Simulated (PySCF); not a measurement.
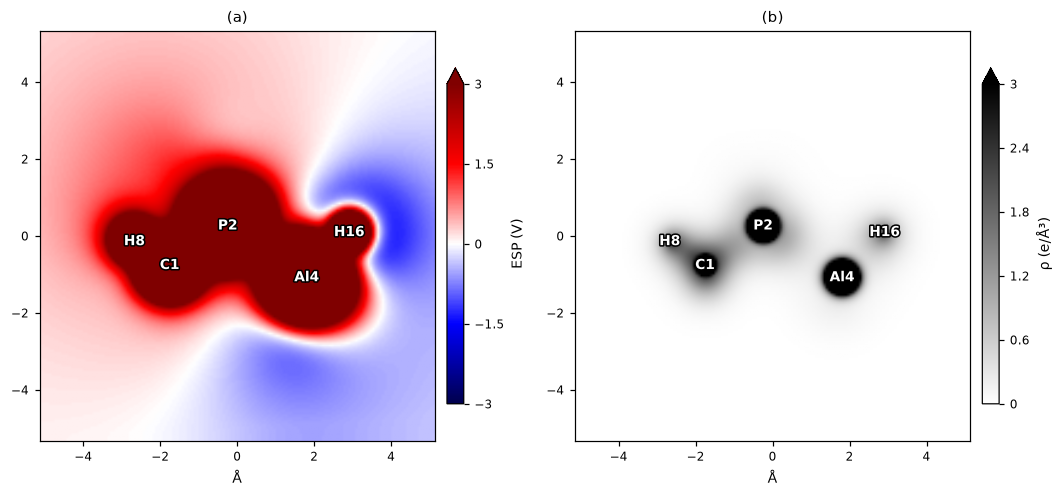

Figure 1: C₅H₁₄AlP (SMILES C[P+](C)([AlH3-])C1CC1). (a) electrostatic potential; (b) total electron density on the plane of atoms C1, P2 and Al4.

Geometry: PBE0-D3(BJ)/def2-SVP.

Method: PBE0/pcSseg-1, SCF density, gas phase, non-relativistic in PySCF 2.14.0.

```yaml
atoms:
  - { symbol: C, position_ang: [-0.7775, -1.7870, -0.9579] }
  - { symbol: P, position_ang: [-0.5591, -0.2322, -0.0279] }
  - { symbol: C, position_ang: [-1.7317, -0.3610, 1.3646] }
  - { symbol: Al, position_ang: [-0.9322, 1.7663, -1.4095] }
  - { symbol: C, position_ang: [1.0730, -0.3847, 0.7371] }
  - { symbol: C, position_ang: [1.7767, 0.8631, 1.2079] }
  - { symbol: C, position_ang: [2.2788, 0.1436, 0.0019] }
  - { symbol: H, position_ang: [-0.6398, -2.6664, -0.3105] }
  - { symbol: H, position_ang: [-0.0424, -1.8161, -1.7751] }
  - { symbol: H, position_ang: [-1.7853, -1.8081, -1.3974] }
  - { symbol: H, position_ang: [-1.5869, 0.5024, 2.0294] }
  - { symbol: H, position_ang: [-2.7599, -0.3301, 0.9755] }
  - { symbol: H, position_ang: [-1.5811, -1.2909, 1.9336] }
  - { symbol: H, position_ang: [0.2197, 1.5827, -2.5188] }
  - { symbol: H, position_ang: [-2.4437, 1.4229, -1.8458] }
  - { symbol: H, position_ang: [-0.7252, 2.9269, -0.3131] }
  - { symbol: H, position_ang: [1.2113, -1.2930, 1.3363] }
  - { symbol: H, position_ang: [1.2719, 1.8223, 1.0561] }
  - { symbol: H, position_ang: [2.3453, 0.7885, 2.1381] }
  - { symbol: H, position_ang: [3.2019, -0.4360, 0.0818] }
  - { symbol: H, position_ang: [2.1154, 0.6099, -0.9746] }
```

Read the bonding off the picture.

- Atoms in the plane: C, P, Al and H.
- C–P (1.82 Å): ρ is about 1.2 e/Å³ halfway.
- Al–P (2.46 Å): the density is about 0.47 e/Å³ at the midpoint.
- C–H (1.10 Å): ρ at the midpoint is about 1.9 e/Å³.
- Al–H (1.61 Å): ρ at the midpoint is about 0.51 e/Å³.
- Outside the dense part of the molecule the potential is most negative (−1.3 V) near H16.

Cost: a run of the PBE0/pcSseg-1 NMR shielding calculation behind this (21 atoms in its input) took 44 s (wall time) on one thread of Arm Neoverse V2, with a peak memory of 1.1 GiB. The host was shared, so the time is rough.
